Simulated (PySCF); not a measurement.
Run report: O₂ (charge −1), single-point calculation

System: O₂, charge −1, multiplicity 4.
Method: ROHF/crenbl, casci (PySCF 2.14.0).

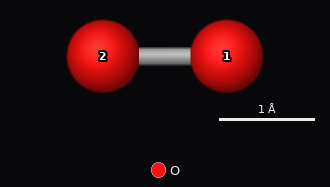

The structure (ball-and-stick view, seen on its broad side; atoms are numbered from 1 in the order of the input).

Input:
```python
from pyscf import gto, scf, mcscf

mol = gto.M(
    atom='O 0 0 0; O 0 0 1.3',
    basis='crenbl',
    ecp={'O': 'crenbl'},
    charge=-1,
    spin=3,
    verbose=3,
)
mf = scf.ROHF(mol)
mf.kernel()
mc = mcscf.CASCI(mf, 5, 5)
mc.kernel()
mc.analyze()
mf.dip_moment()
print('orbital energies (hartree):', mf.mo_energy[..., max(0, mol.nelec[1]-3):mol.nelec[0]+3].round(4))
```

Launch command:
```bash
OMP_NUM_THREADS=1 python input.py
```

The program's output:
```
converged SCF energy = -31.0321484826904
CASCI E = -31.0325377399512  E(CI) = -5.77943206897756  S^2 = 3.7500000

WARN: System has nonzero charge -1; the dipole moment is origin-dependent.
Location of origin: [0. 0. 0.]

Dipole moment(X, Y, Z, Debye): -0.00000, -0.00000, -3.12208
orbital energies (hartree): [-0.3182 -0.2459 -0.2459  0.1677  0.1677  0.5014  0.7697  0.9271  1.2026]
```

Summary:

```csv
quantity,value
outcome,converged
SCF energy,−31.032148 hartree
hardware,"1 CPU thread, shared host"
wall time,0.71 s
```

Hardware: one thread of AMD EPYC 7R13. The machine was shared with other jobs.
